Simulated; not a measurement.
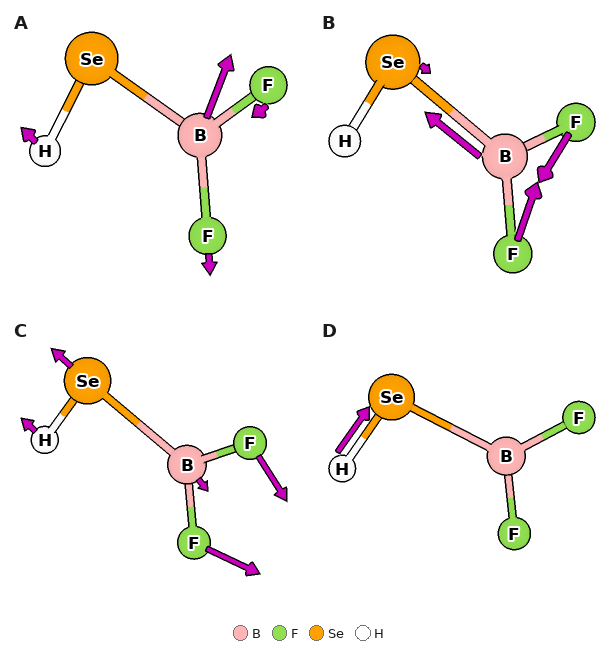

4 normal modes of one molecule or complex, as arrows. Harmonic vibrations computed with RKS PBE0-D4/def2-TZVP at a stationary point of the same level.

**Match the panels to the wavenumbers 335 cm⁻¹, 626 cm⁻¹, 1426 cm⁻¹, 2460 cm⁻¹.**

A: 1426 cm⁻¹
B: 626 cm⁻¹
C: 335 cm⁻¹
D: 2460 cm⁻¹, Se–H stretching

The PBE0-D4/def2-TZVP vibrational analysis behind this (5 atoms in its input) needed 79 s on 4 threads (processor not recorded). The program was a development build.
